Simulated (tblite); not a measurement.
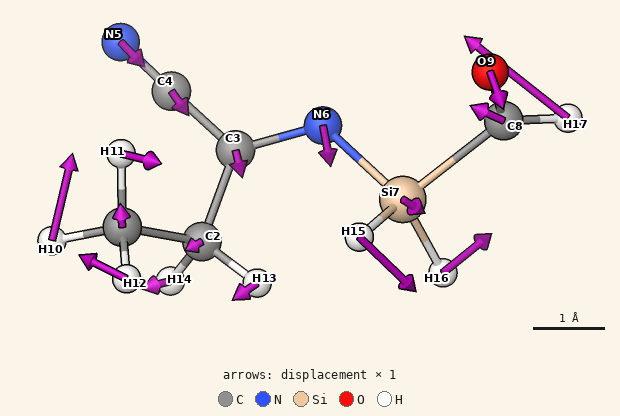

This is a relaxation of C$_{5}$H$_{8}$N$_{2}$OSi. The starting structure is drawn; purple arrows show the displacements, at their true length. The two geometries are superimposed by the best rigid fit.

A ball-and-stick model, seen from a free direction.

The calculation used GFN2-xTB geometry optimisation, gas phase (tblite). 

Which element moves most?

Hydrogen: up to 1.91 Å, against 0.65 Å for oxygen.

What did the optimiser do to the structure, and how much energy did it gain?

After 180 geometry steps the energy has fallen by 89.4 kJ/mol. The atom that moves furthest after the best rigid fit is an H atom (1.91 Å). Largest moves by element: H 1.91 Å, O 0.65 Å, N 0.63 Å, C 0.58 Å, Si 0.47 Å. Among the contacts that change: N–Si 1.802 → 1.704 Å, C–Si 1.871 → 1.923 Å, C–H 1.060 → 1.109 Å, C–N 1.296 → 1.261 Å. Among the angles between lasting bonds that change: C–N–Si 120.8° → 139.0°, N–Si–H 112.3° → 122.3°, C–C–N 118.8° → 127.5°. Among other motions, groups turn about C–Si by about 55°, N–Si by about 45°, C–C by about 40°.

Time and hardware: the GFN2-xTB geometry optimisation behind this (17 atoms in its input) took 5 s of wall time on one thread of Intel Xeon at 2.5 GHz, with a peak memory of 0.18 GiB. The host was shared with other jobs.
